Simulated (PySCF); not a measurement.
C$_{4}$H$_{9}$BO$_{3}$: excited-state calculation

- system: C$_{4}$H$_{9}$BO$_{3}$
- method: TDDFT CAM-B3LYP/def2-SVPD, vertical, IEF-PCM acetone (non-equilibrium linear response), core orbitals frozen in the response (PySCF 2.14.0)

The geometry comes from this level: PBE0-D3(BJ)/def2-SVP. It belongs to a series of runs on one base structure; here: solvent acetone.

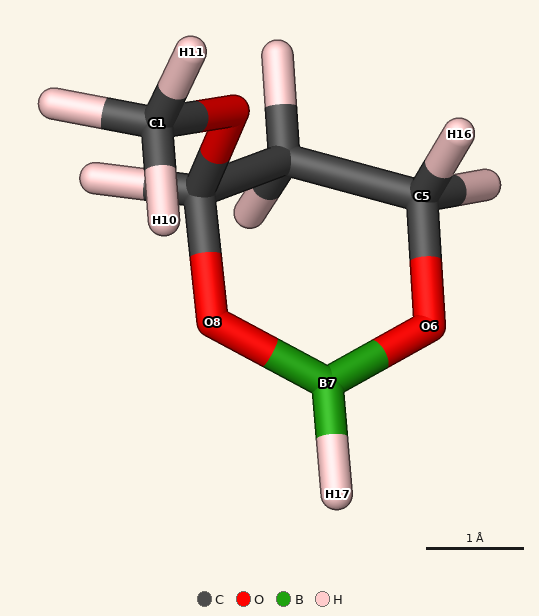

*The structure (stick view, seen at a tilt; atoms are numbered from 1 in the order of the input).*

Bond lengths as drawn: B–H 1.21 Å, B–O 1.35 to 1.37 Å, C–C 1.52 Å, C–H 1.10 to 1.11 Å and C–O 1.39 to 1.41 Å.

### Input file
```
{"job": {"kind": "uv", "xc": "CAM-B3LYP", "basis": "def2-SVPD", "solvent": "acetone", "nstates": 6, "ntriplets": 0}, "charge": 0, "multiplicity": 1}
C      2.238927     0.466762     0.835284
O      0.965480    -0.120820     0.881305
C      0.466495    -0.508033    -0.351687
C     -0.858312    -1.207201    -0.116052
C     -1.863801    -0.202247     0.408906
O     -1.949915     0.926485    -0.439511
B     -0.887888     1.292346    -1.195238
O      0.296303     0.607904    -1.198867
H      2.981976    -0.219044     0.384508
H      2.235700     1.404568     0.256033
H      2.538379     0.682168     1.869363
H      1.192440    -1.168307    -0.865629
H     -1.205365    -1.642477    -1.066310
H     -0.716256    -2.026310     0.603837
H     -2.868203    -0.645870     0.482208
H     -1.563457     0.130854     1.415891
H     -0.992155     2.254971    -1.913080
```

The first line tells a small driver script what to run in PySCF; the rest is the geometry in Å.

Machine: 1 CPU thread, shared host.

Launch command:
```bash
OMP_NUM_THREADS=1 python <driver script> task.json out
```

### Log
```
coarse grid: 14272 points
cycle   1  E = -407.7519265167  dE =  1.381e+00  |g| = 9.238e-01  |ddm| = 6.803e+00
cycle   2  E = -407.6953699013  dE =  5.656e-02  |g| = 1.121e+00  |ddm| = 2.986e+00
cycle   3  E = -407.9121560315  dE = -2.168e-01  |g| = 5.904e-02  |ddm| = 1.628e+00
cycle   4  E = -407.9127590284  dE = -6.030e-04  |g| = 3.029e-02  |ddm| = 1.486e-01
cycle   5  E = -407.9129421086  dE = -1.831e-04  |g| = 9.444e-03  |ddm| = 5.827e-02
cycle   6  E = -407.9129571501  dE = -1.504e-05  |g| = 3.365e-03  |ddm| = 1.606e-02
cycle   7  E = -407.9129593389  dE = -2.189e-06  |g| = 4.497e-04  |ddm| = 4.917e-03
final grid: 138016 points
cycle   8  E = -408.0049488683  dE = -4.888e-05  |g| = 3.328e-03  |ddm| = 1.011e-01
cycle   9  E = -408.0049494681  dE = -5.998e-07  |g| = 3.140e-03  |ddm| = 1.260e-02
cycle  10  E = -408.0049514643  dE = -1.996e-06  |g| = 4.014e-04  |ddm| = 4.887e-03
cycle  11  E = -408.0049514863  dE = -2.196e-08  |g| = 2.273e-04  |ddm| = 7.958e-04
cycle  12  E = -408.0049514970  dE = -1.074e-08  |g| = 1.773e-05  |ddm| = 3.707e-04
cycle  13  E = -408.0049514971  dE = -7.321e-11  |g| = 1.146e-05  |ddm| = 4.659e-05
```

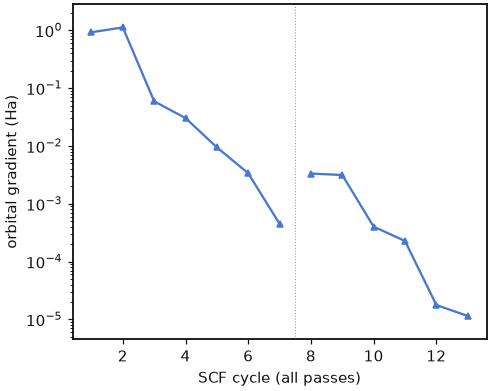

*Convergence of the self-consistent field: orbital gradient against the SCF cycle. The dotted line marks the change from a coarse to the final integration grid.*

The first 7 cycles use a coarse grid, the final grid takes over at cycle 8, and the field converges after 13 cycles in all.

```
converged SCF energy = -408.0049514971

Static polarisability (au): isotropic 90.194, principal 83.081 93.031 94.471

Singlet excitations
state   eV       nm        f      main configurations
  1   7.8256    158.4   0.01770   H->L 0.59, H->L+2 0.22, H->L+1 0.10
  2   7.9843    155.3   0.00762   H-1->L+1 0.72
  3   8.1584    152.0   0.00414   H->L+1 0.68, H->L+2 0.08
  4   8.2820    149.7   0.00321   H-1->L 0.69, H-2->L 0.10
  5   8.4214    147.2   0.00821   H-2->L 0.54, H-1->L 0.12, H-2->L+1 0.10
  6   8.4839    146.1   0.08559   H-2->L+1 0.59
```

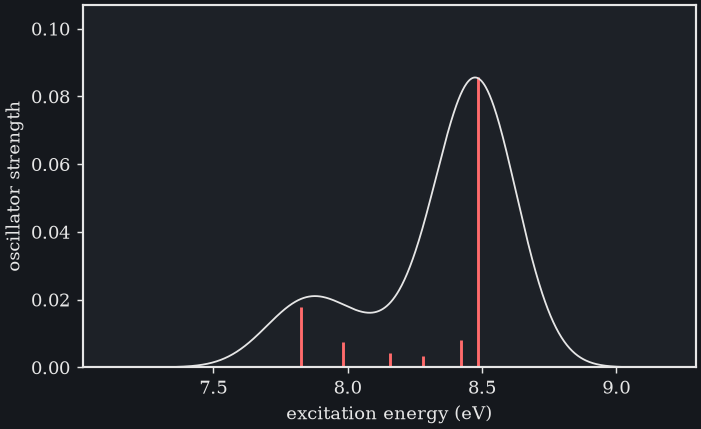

*Computed excitations as sticks (degenerate states added up, dark ones marked on the axis), with a Gaussian envelope of 0.35 eV full width at half maximum, scaled to the tallest.*

Of the 6 states the lowest lies at 7.83 eV (f = 0.018); the strongest line is at 8.48 eV, or 146 nm (f = 0.086).

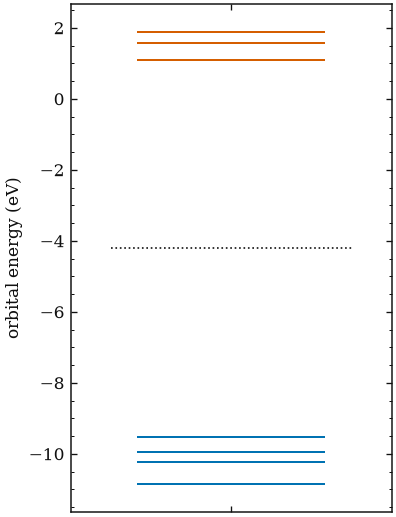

*Orbital energies near the frontier; the dotted line parts filled from empty levels, and levels within 0.02 eV of each other stand side by side.*

Highest filled −9.52 eV, lowest empty 1.10 eV, 10.62 eV apart.

### Summary

- outcome: converged
- total energy: −408.004951 hartree
- HOMO: −9.52 eV
- LUMO: 1.10 eV
- dipole moment: 3.13 D
- mean polarisability: 90.19 a.u.
- lowest excitation: 7.83 eV
- wall time: 62 s
- peak memory: 1.2 GiB

Hardware: one thread of Arm Neoverse V2. The machine was shared with other jobs.
